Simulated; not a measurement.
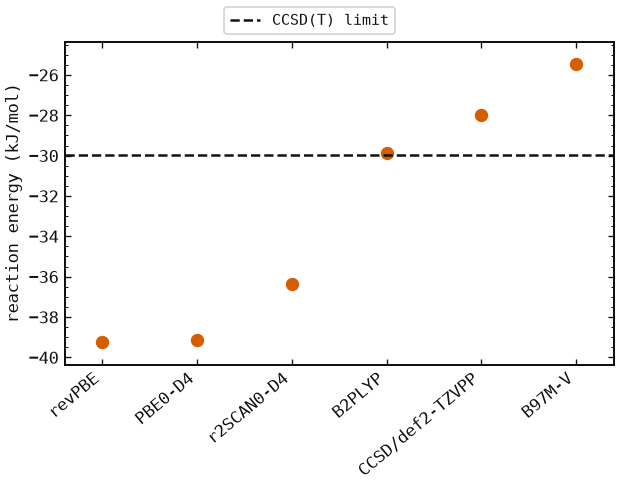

Electronic reaction energy of AlSnSiH₇O ([AlH2][O][SnH2][SiH3]) + H₂S (S) → SnSiH₆S ([SiH3][SnH2][SH]) + AlH₃O ([OH][AlH2]) (SMILES in brackets) at several levels (functionals in def2-TZVPP unless a basis is named), isolated molecules at PBE0-D4 triple-zeta geometries, minima by their frequencies, no zero-point or thermal terms. The line is frozen-core CCSD(T) at the basis limit (MP2 extrapolated from triple and quadruple zeta, plus CCSD(T) less MP2 in a smaller set). B2PLYP holds a correlation term that converges slowly with the basis, so part of the distance to the limit is basis error. No dispersion term is added to revPBE and B2PLYP. The distance of CCSD/def2-TZVPP to the limit includes basis error. Core potentials past Kr.

Q: Which level comes closest to the line (CCSD(T) limit), and which misses most?

A: Closest B2PLYP (−29.9 kJ/mol), against −30.0 kJ/mol; farthest revPBE (−39.3 kJ/mol).

Q: What do zero-point energy and temperature add?

A: Zero-point change 7.7 kJ/mol; at 298.15 K and 1 bar the CCSD(T) limit plus thermal terms gives an enthalpy of reaction of −24.2 and a free energy of −27.2 kJ/mol (harmonic PBE0-D4 modes, ideal gas).

Caveats: outer-core shells are correlated without core-valence functions, which makes the correlated values less sure; spin-orbit coupling is left out, and with Sn it can shift these values; one conformer of each flexible molecule.
